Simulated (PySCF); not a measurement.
## Geometry relaxation of CH5F2NSi

CH5F2NSi, computed with PBE0-D3(BJ)/def2-SVP geometry optimisation, gas phase (PySCF 2.14.0).

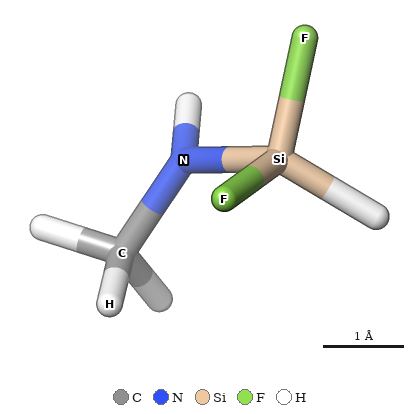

**Figure 1.** The starting structure (stick view, seen at a tilt).

The input:
```
{"job": {"xc": "PBE0", "basis": "def2-SVP", "d3": "d3bj", "grid": 1, "shake": 0.01, "kind": "geom"}, "charge": 0, "multiplicity": 1}
C      1.400430     0.321020    -0.130020
N      0.180080    -0.044030     0.583360
Si    -1.356200    -0.317490    -0.129830
F     -2.323740    -0.435720     1.095860
F     -1.754560     1.002920    -0.919680
H      1.951080    -0.514050    -0.481450
H      2.027890     0.952110     0.508840
H      1.109410     0.944390    -1.004630
H      0.397070    -0.509660     1.468830
H     -1.581030    -1.420410    -1.012340
```

The first line tells a small driver script what to run in PySCF; the rest is the geometry in Å.

Command:
```bash
OMP_NUM_THREADS=1 python <driver script> task.json out
```

Output:
```
step   0  E = -584.44358817  max force = 0.035198
step   1  E = -584.44852969  max force = 0.010099
step   2  E = -584.45004803  max force = 0.002283
step   3  E = -584.45015584  max force = 0.001349
step   4  E = -584.45018487  max force = 0.001132
step   5  E = -584.45020188  max force = 0.000900
step   6  E = -584.45022322  max force = 0.000777
step   7  E = -584.45023264  max force = 0.000709
step   8  E = -584.45023893  max force = 0.000282
optimisation converged
```

Trajectory as extended XYZ (Å, eV, eV/Å), 9 frames, from step=0 to step=8:
```
10
Properties=species:S:1:pos:R:3:forces:R:3 step=0 energy=-15903.52009
C     1.4004    0.3210   -0.1300   -1.7182   1.4974   0.1339
N     0.1801   -0.0440    0.5834    0.4917  -0.4771  -0.0438
Si   -1.3562   -0.3175   -0.1298    1.8100   0.7161   0.3411
F    -2.3237   -0.4357    1.0959   -1.3330  -0.4099   1.4512
F    -1.7546    1.0029   -0.9197   -0.1931   0.6960  -0.7139
H     1.9511   -0.5141   -0.4814    0.9567  -1.2249  -0.5053
H     2.0279    0.9521    0.5088    0.2288   0.0508   0.0417
H     1.1094    0.9444   -1.0046    0.2530  -0.2042   0.2366
H     0.3971   -0.5097    1.4688   -0.3845   0.1559  -0.2862
H    -1.5810   -1.4204   -1.0123   -0.1115  -0.8003  -0.6553
10
Properties=species:S:1:pos:R:3:forces:R:3 step=1 energy=-15903.65455
C     1.3019    0.3568   -0.3803    0.5193  -0.4222   0.0229
N     0.3149   -0.0956    0.5683   -0.3440   0.0076   0.2889
Si   -1.3249   -0.3099    0.1774   -0.1389  -0.2036  -0.2566
F    -2.2496   -0.4592    1.5049    0.4618   0.2271  -0.3252
F    -1.7708    0.9719   -0.7070   -0.0701  -0.0602   0.2370
H     1.9183   -0.4813   -0.7925   -0.2109   0.3353   0.1006
H     1.9971    1.0829    0.0765   -0.0647   0.0134  -0.0600
H     0.8113    0.8545   -1.2218   -0.0679   0.1136  -0.1336
H     0.6825   -0.4684    1.4342    0.0158  -0.0067   0.0508
H    -1.6334   -1.4773   -0.6811   -0.1004  -0.0042   0.0752
10
Properties=species:S:1:pos:R:3:forces:R:3 step=2 energy=-15903.69587
C     1.3272    0.3563   -0.3755    0.0272  -0.0723  -0.0418
N     0.3017   -0.1071    0.5337    0.0828  -0.0358   0.0309
Si   -1.3357   -0.3275    0.1466   -0.0707   0.0196  -0.0482
F    -2.1744   -0.4231    1.5234    0.1174   0.0531  -0.0586
F    -1.8237    0.9627   -0.6968    0.0055  -0.0768   0.0374
H     1.9616   -0.4593   -0.7761   -0.0666   0.0517   0.0331
H     1.9944    1.0887    0.1079   -0.0317   0.0202   0.0037
H     0.8619    0.8649   -1.2324    0.0031   0.0152  -0.0010
H     0.6526   -0.4739    1.4106   -0.0611  -0.0088   0.0362
H    -1.7180   -1.5071   -0.6625   -0.0059   0.0340   0.0082
10
Properties=species:S:1:pos:R:3:forces:R:3 step=3 energy=-15903.69880
C     1.3249    0.3515   -0.3752    0.0124   0.0265   0.0351
N     0.3049   -0.1185    0.5352    0.0364  -0.0440  -0.0694
Si   -1.3301   -0.3282    0.1384   -0.0359   0.0392   0.0507
F    -2.1477   -0.3927    1.5260   -0.0272  -0.0115   0.0244
F    -1.8130    0.9586   -0.7089    0.0052  -0.0184  -0.0252
H     1.9599   -0.4570   -0.7792    0.0163  -0.0162  -0.0043
H     1.9844    1.0893    0.1104    0.0080   0.0094  -0.0096
H     0.8549    0.8631   -1.2286   -0.0001  -0.0070   0.0127
H     0.6435   -0.4841    1.4179   -0.0156   0.0177  -0.0096
H    -1.7341   -1.5076   -0.6572    0.0006   0.0043  -0.0049
10
Properties=species:S:1:pos:R:3:forces:R:3 step=4 energy=-15903.69959
C     1.3342    0.3506   -0.3753   -0.0498   0.0514   0.0063
N     0.3021   -0.1219    0.5199    0.0423  -0.0582  -0.0198
Si   -1.3381   -0.3279    0.1395    0.0173   0.0489  -0.0067
F    -2.1410   -0.3808    1.5361   -0.0261  -0.0155   0.0256
F    -1.8255    0.9521   -0.7144    0.0025   0.0096  -0.0219
H     1.9731   -0.4565   -0.7754    0.0162  -0.0218  -0.0020
H     1.9878    1.0870    0.1204    0.0054  -0.0025  -0.0005
H     0.8742    0.8667   -1.2311    0.0025  -0.0093  -0.0034
H     0.6345   -0.4857    1.4055   -0.0090   0.0095   0.0156
H    -1.7539   -1.5092   -0.6463   -0.0014  -0.0121   0.0069
10
Properties=species:S:1:pos:R:3:forces:R:3 step=5 energy=-15903.70005
C     1.3341    0.3487   -0.3749   -0.0221   0.0285   0.0047
N     0.3034   -0.1260    0.5203    0.0051  -0.0463  -0.0115
Si   -1.3380   -0.3247    0.1399    0.0145   0.0200  -0.0076
F    -2.1449   -0.3746    1.5350   -0.0078   0.0004   0.0064
F    -1.8186    0.9538   -0.7205    0.0026   0.0082  -0.0057
H     1.9747   -0.4580   -0.7749    0.0044  -0.0056   0.0038
H     1.9872    1.0865    0.1197    0.0010  -0.0025   0.0005
H     0.8727    0.8631   -1.2309    0.0021  -0.0078  -0.0046
H     0.6336   -0.4871    1.4080    0.0008   0.0117   0.0066
H    -1.7568   -1.5072   -0.6430   -0.0006  -0.0066   0.0074
10
Properties=species:S:1:pos:R:3:forces:R:3 step=6 energy=-15903.70063
C     1.3352    0.3428   -0.3736    0.0218   0.0003   0.0001
N     0.3051   -0.1395    0.5172   -0.0399  -0.0252   0.0046
Si   -1.3390   -0.3182    0.1386    0.0049  -0.0187   0.0015
F    -2.1487   -0.3503    1.5336    0.0061   0.0141  -0.0169
F    -1.8012    0.9580   -0.7358   -0.0018   0.0074   0.0091
H     1.9835   -0.4606   -0.7695   -0.0063   0.0116   0.0082
H     1.9820    1.0855    0.1222   -0.0030   0.0003   0.0001
H     0.8736    0.8518   -1.2325    0.0015  -0.0045  -0.0052
H     0.6291   -0.4913    1.4109    0.0156   0.0117  -0.0065
H    -1.7723   -1.5037   -0.6324    0.0011   0.0030   0.0050
10
Properties=species:S:1:pos:R:3:forces:R:3 step=7 energy=-15903.70089
C     1.3368    0.3387   -0.3719    0.0285  -0.0080  -0.0020
N     0.3052   -0.1498    0.5137   -0.0365  -0.0107   0.0065
Si   -1.3403   -0.3151    0.1364   -0.0014  -0.0204   0.0083
F    -2.1511   -0.3326    1.5312    0.0081   0.0120  -0.0189
F    -1.7903    0.9609   -0.7451   -0.0034   0.0038   0.0089
H     1.9930   -0.4613   -0.7617   -0.0071   0.0117   0.0080
H     1.9759    1.0867    0.1259   -0.0050   0.0031  -0.0002
H     0.8771    0.8419   -1.2352    0.0003  -0.0024  -0.0030
H     0.6263   -0.4935    1.4116    0.0136   0.0067  -0.0079
H    -1.7852   -1.5014   -0.6262    0.0028   0.0042   0.0002
10
Properties=species:S:1:pos:R:3:forces:R:3 step=8 energy=-15903.70106
C     1.3386    0.3360   -0.3694    0.0145  -0.0072  -0.0022
N     0.3044   -0.1582    0.5105   -0.0109   0.0002   0.0037
Si   -1.3417   -0.3141    0.1334   -0.0044  -0.0055   0.0088
F    -2.1538   -0.3207    1.5273    0.0048   0.0033  -0.0097
F    -1.7832    0.9630   -0.7510   -0.0034  -0.0014   0.0029
H     2.0039   -0.4601   -0.7505   -0.0022   0.0050   0.0052
H     1.9678    1.0912    0.1302   -0.0044   0.0054  -0.0006
H     0.8817    0.8315   -1.2386   -0.0003  -0.0010  -0.0009
H     0.6241   -0.4943    1.4116    0.0029  -0.0005  -0.0032
H    -1.7945   -1.4999   -0.6248    0.0033   0.0017  -0.0039
```

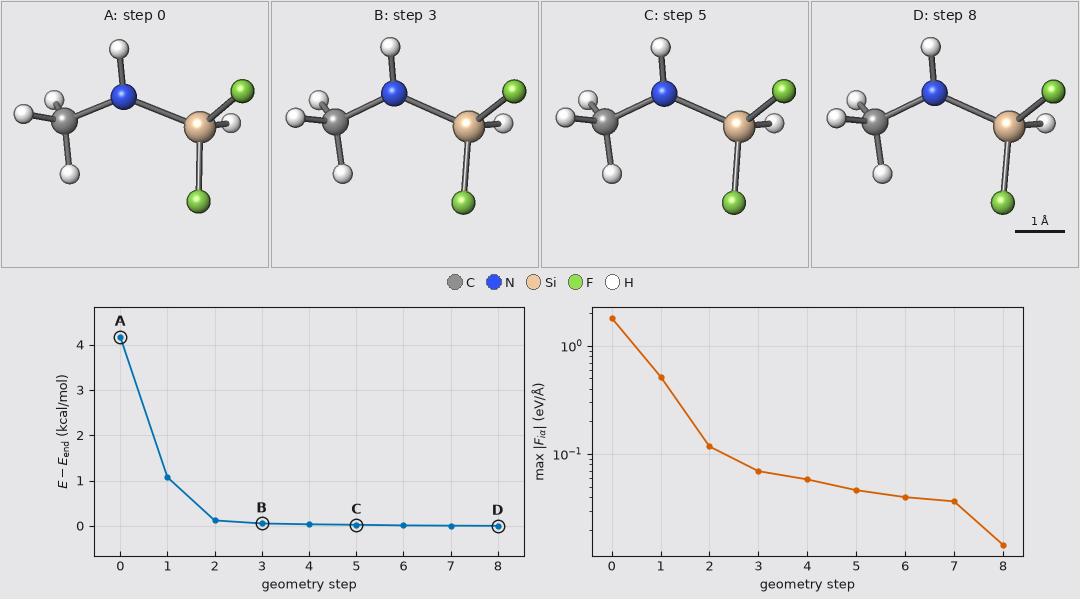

**Figure 2.** Frames of the relaxation (ball-and-stick view, seen at a tilt) above the curves, on which the letters mark them (steps are counted from 0).

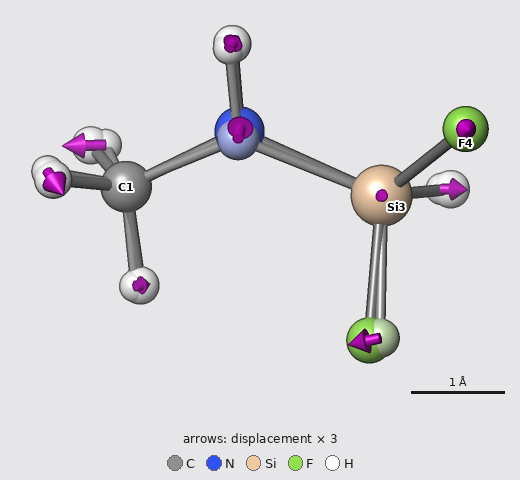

**Figure 3.** Start (faint) and end (solid) with the displacements as pink arrows, magnified 3 times (ball-and-stick view, seen at a tilt). The two geometries are laid on each other by the best rigid fit. Over 8 geometry steps the energy falls by 4.17 kcal/mol. The largest force component goes from 1.8 to 0.015 eV/Å. The largest moves after the best rigid fit, 0.16 Å, are those of N2 and H6. By element the largest moves are H 0.16 Å, N 0.16 Å, F 0.13 Å, Si 0.04 Å, C 0.03 Å. Among the contacts that change: Si3–H10 1.430 → 1.478 Å, Si3–F4 1.566 → 1.613 Å, C1–H6 1.060 → 1.105 Å, Si3–F5 1.589 → 1.615 Å. Among the angles that change: C1–N2–H9 111.1° → 115.4°, N2–Si3–F4 103.9° → 107.3°, H6–C1–H7 110.5° → 107.8°. (Atoms are counted from 1 in the order of the input.)

Summary:

```csv
quantity,value
outcome,converged
total energy,−584.450239 hartree
dipole moment,2.68 D
point group,C1
hardware,"1 CPU thread, shared host"
wall time,34 s
peak memory,0.42 GiB
```

Hardware: one thread of Intel Xeon Platinum 8259CL. The machine was shared with other jobs.
